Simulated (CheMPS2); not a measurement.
# DMRG/ANO-RCC-MB run of GeO (SMILES [O]=[Ge])

What is the vertical ionisation energy of GeO at DMRG/ANO-RCC-MB? 

The calculation is run with CheMPS2 1.8.12.

7 further runs of the same task are left out: 2 that didn't finish, 5 set aside as unsound or not needed.

### 1 The structure to begin with

The species is GeO (2 atoms), meant as a singlet with charge 0. As SMILES, `[O]=[Ge]`. The coordinates come from a PBE0-D4/def2-TZVP relaxation.

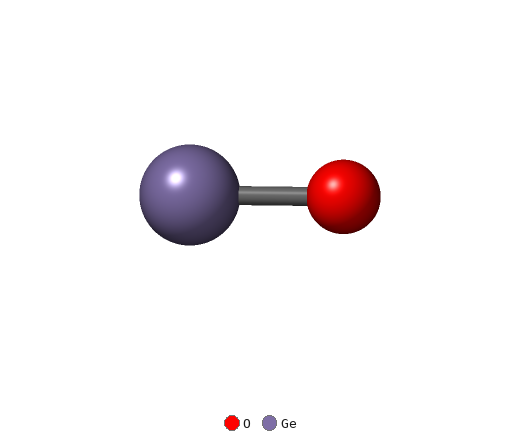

Viewed from a chosen angle; oxygen red, germanium purple.

### 2 The energy at DMRG/ANO-RCC-MB

prepare.py

```python
import numpy as np
from pyscf import ao2mo, cc, dft, gto, lo, mcscf, mp, scf
from pyscf.tools import fcidump

mol = gto.M(atom="""
O      0.000000     0.000000    -0.023040
Ge     0.000000     0.000000     1.599530
""", basis="ano-rcc-mb", verbose=3, max_memory=2000)
print("nao: %d" % (mol.nao))
mf = scf.RHF(mol)
mf.conv_tol = 1e-10
mf.max_cycle = 200
mf.kernel()
if not mf.converged:
    mf = mf.newton().run(mf.mo_coeff, mf.mo_occ)
print(f"E(HF): {mf.e_tot:.10f}")
# single-reference ladder for comparison
ref = mf
pt = mp.MP2(ref, frozen=10).run()
mycc = cc.CCSD(ref, frozen=10)
mycc.max_cycle = 150
mycc.kernel()
print("MP2 total energy: %.10f" % (pt.e_tot))
if mycc.converged:
    print(f"CCSD total energy: {mycc.e_tot:.10f}")
    print(f"E(CCSD(T)): {mycc.e_tot + mycc.ccsd_t():.10f}")
    print(f"T1: {mycc.get_t1_diagnostic():.4f}")
# a few density functionals on the same geometry and basis
ks = dft.RKS(mol, xc="m062x").set(conv_tol=1e-9, verbose=3).run()
if ks.converged:
    print("E(M06-2X): %.8f" % (ks.e_tot))
ks = dft.RKS(mol, xc="pbe").set(conv_tol=1e-9, verbose=3).run()
if ks.converged:
    print(f"E(PBE): {ks.e_tot:.8f}")
ks = dft.RKS(mol, xc="tpss").set(conv_tol=1e-9, verbose=3).run()
if ks.converged:
    print("E(TPSS): %.8f" % (ks.e_tot))
# localise doubly occupied and virtual orbitals apart
mo = mf.mo_coeff.copy()
for a, b in ((10, 20), (20, 23)):
    if b - a > 1:
        mo[:, a:b] = lo.PM(mol, mo[:, a:b]).kernel()
mf.mo_coeff = mo
# FCIDUMP for the DMRG program
cas = mcscf.CASCI(mf, 13, 20)
h1, ecore = cas.get_h1eff()
fcidump.from_integrals("FCIDUMP", h1, cas.get_h2eff(), 13, 20, nuc=ecore, ms=0)
# exact diagonalisation in the same space
ci = mcscf.CASCI(mf, 13, (10, 10))
ci.fix_spin_(ss=0)
ci.fcisolver.conv_tol = 1e-10
ci.fcisolver.max_cycle = 200
ci.kernel()
print("exact diagonalisation: %.10f" % (ci.e_tot))
```

chemps2.input

```
FCIDUMP = FCIDUMP
GROUP = 0
MULTIPLICITY = 1
NELECTRONS = 20
IRREP = 0
EXCITATION = 0
SWEEP_STATES = 50, 100, 100
SWEEP_ENERGY_CONV = 1e-05, 1e-05, 1e-07
SWEEP_MAX_SWEEPS = 4, 4, 6
SWEEP_NOISE_PREFAC = 0.05, 0.005, 0.0
SWEEP_DVDSON_RTOL = 3e-04, 3e-04, 3e-05
NOCC = 0
NACT = 13
NVIR = 0
MOLCAS_FIEDLER = TRUE
PRINT_CORR = FALSE
TMP_FOLDER = .
```

On the command line:

```
$ python prepare.py && chemps2 --file=chemps2.input
```

Log:

```text
$ python prepare.py
nao: 23
converged SCF energy = -2136.83765386155
E(HF): -2136.8376538615
E(RMP2) = -2136.96759832864  E_corr = -0.129944467087362
E(SCS-RMP2) = -2136.9621677926  E_corr = -0.12451393105477
E(CCSD) = -2136.954947344944  E_corr = -0.1172934833953971
MP2 total energy: -2136.9675983286
CCSD total energy: -2136.9549473449
CCSD(T) correction = -0.0163681600487171
E(CCSD(T)): -2136.9713155050
T1: 0.0294
converged SCF energy = -2138.97851470237
E(M06-2X): -2138.97851470
converged SCF energy = -2138.59147886106
E(PBE): -2138.59147886
converged SCF energy = -2138.93174259219
E(TPSS): -2138.93174259

WARN: Initial orbitals are close to convergence. Adding a small perturbation.

CASCI E = -2136.97092468107  E(CI) = -137.622528809170  S^2 = 0.0000000
exact diagonalisation: -2136.9709246811

$ chemps2 --file=chemps2.input

[... 87 lines left out ...]
***     Minimum energy           = -2136.96889693922
[... 14 lines left out ...]
***     Minimum energy           = -2136.97090640972
[... 14 lines left out ...]
***     Minimum energy           = -2136.97090717577
[... 15 lines left out ...]
***     Maximum discarded weight = 8.74159673449925e-09
[... 14 lines left out ...]
***     Maximum discarded weight = 3.28189067514014e-08
[... 20 lines left out ...]
***     Minimum energy           = -2136.97092460961
[... 15 lines left out ...]
***     Maximum discarded weight during the last sweep     = 3.88981283944893e-08
******************************************************************
```

It took 23 s on 1 thread of Arm Neoverse V1, shared host; peak memory 0.17 GiB.

### 3 The doublet cation: a single-point energy at DMRG/ANO-RCC-MB

prepare.py

```python
from pyscf import ao2mo, cc, dft, gto, mcscf, mp, scf
from pyscf.tools import fcidump

mol = gto.M(atom="""
O
Ge 1 1.62257
""", basis="ano-rcc-mb", charge=1, spin=1, verbose=3, max_memory=2000)
print("nao                            = %d" % (mol.nao))
mf = scf.ROHF(mol)
mf.conv_tol = 1e-10
mf.max_cycle = 200
mf.kernel()
if not mf.converged:
    mf = mf.newton().run(mf.mo_coeff, mf.mo_occ)
print("SCF energy                     = %.10f" % (mf.e_tot))
# single-reference ladder for comparison
ref = scf.UHF(mol).run(mf.make_rdm1(), conv_tol=1e-10)
pt = mp.MP2(ref, frozen=10).run()
mycc = cc.CCSD(ref, frozen=10)
mycc.max_cycle = 150
mycc.kernel()
print("MP2 total energy               = %.10f" % (pt.e_tot))
if mycc.converged:
    print(f"E(CCSD)                        = {mycc.e_tot:.10f}")
    print("CCSD(T) total energy           = %.10f" % (mycc.e_tot + mycc.ccsd_t()))
# a few density functionals on the same geometry and basis
ks = dft.UKS(mol, xc="m062x").set(conv_tol=1e-9, verbose=3).run(mf.make_rdm1())
if ks.converged:
    print(f"E(M06-2X)                      = {ks.e_tot:.8f}")
ks = dft.UKS(mol, xc="pbe").set(conv_tol=1e-9, verbose=3).run(mf.make_rdm1())
if ks.converged:
    print("E(PBE)                         = %.8f" % (ks.e_tot))
ks = dft.UKS(mol, xc="tpss").set(conv_tol=1e-9, verbose=3).run(mf.make_rdm1())
if ks.converged:
    print(f"E(TPSS)                        = {ks.e_tot:.8f}")
# natural orbitals of MP2 give a compact matrix product state
occ_no, mo = mcscf.addons.make_natural_orbitals(mp.MP2(mf.to_uhf(), frozen=10).run())
mf.mo_coeff = mo
# FCIDUMP for the DMRG program
cas = mcscf.CASCI(mf, 13, 19)
h1, ecore = cas.get_h1eff()
fcidump.from_integrals("FCIDUMP", h1, cas.get_h2eff(), 13, 19, nuc=ecore, ms=1)
# FCI check
ci = mcscf.CASCI(mf, 13, (10, 9))
ci.fix_spin_(ss=0.75)
ci.fcisolver.conv_tol = 1e-10
ci.fcisolver.max_cycle = 200
ci.kernel()
print(f"exact diagonalisation          = {ci.e_tot:.10f}")
```

chemps2.input

```
FCIDUMP = FCIDUMP
GROUP = 0
MULTIPLICITY = 2
NELECTRONS = 19
IRREP = 0
EXCITATION = 0
SWEEP_STATES = 25, 50, 100, 100
SWEEP_ENERGY_CONV = 1e-04, 1e-04, 1e-04, 1e-06
SWEEP_MAX_SWEEPS = 2, 3, 3, 6
SWEEP_NOISE_PREFAC = 0.05, 0.05, 0.005, 0.0
SWEEP_DVDSON_RTOL = 3e-04, 3e-04, 3e-04, 3e-05
NOCC = 0
NACT = 13
NVIR = 0
MOLCAS_FIEDLER = TRUE
PRINT_CORR = FALSE
TMP_FOLDER = .
```

On the command line:

```
$ python prepare.py && chemps2 --file=chemps2.input
```

Log:

```text
$ python prepare.py
[... 11 lines left out ...]
converged SCF energy = -2138.5824738762  <S^2> = 0.7701873  2S+1 = 2.0200864
[... 100 lines left out ...]
***     Maximum discarded weight = 0.00130712915411637
[... 28 lines left out ...]
***     Minimum energy           = -2136.59650455613
[... 21 lines left out ...]
***     Minimum energy           = -2136.59800578287
[... 23 lines left out ...]
***     Maximum discarded weight during the last sweep     = 0.000109041860514158
[... 21 lines left out ...]
***     Maximum discarded weight = 2.21617848245788e-06
[... 21 lines left out ...]
***     Maximum discarded weight = 3.05402636468463e-06
[... 29 lines left out ...]
***     Maximum discarded weight during the last sweep     = 3.0390889818677e-06
******************************************************************
```

Run time: 45 s. Hardware: 1 thread of Arm Neoverse V1, shared host; peak memory 0.18 GiB.

### 4 Results

Level: DMRG/ANO-RCC-MB, 10 core orbitals frozen.

| quantity | value |
| --- | --- |
| run 1, DMRG/ANO-RCC-MB: total energy | -2136.97092 Eh |
| run 1, DMRG/ANO-RCC-MB: T1 diagnostic of the CCSD step | 0.029 |
| doublet cation: total energy | -2136.59867 Eh |
| vertical ionisation energy (to the doublet cation) | 10.130 eV |

In words: Removing an electron at fixed nuclei costs 10.13 eV (977 kJ/mol). In a minimal basis such a difference can be off by several eV, whatever the method. The T1 diagnostic (run 1, DMRG/ANO-RCC-MB) of 0.029 is above the customary mark for such species, so a single reference may not serve. The basis (run 1, DMRG/ANO-RCC-MB) was made for a relativistic Hamiltonian, but the run is non-relativistic. The basis (doublet cation) was made for a relativistic Hamiltonian, but the run is non-relativistic.
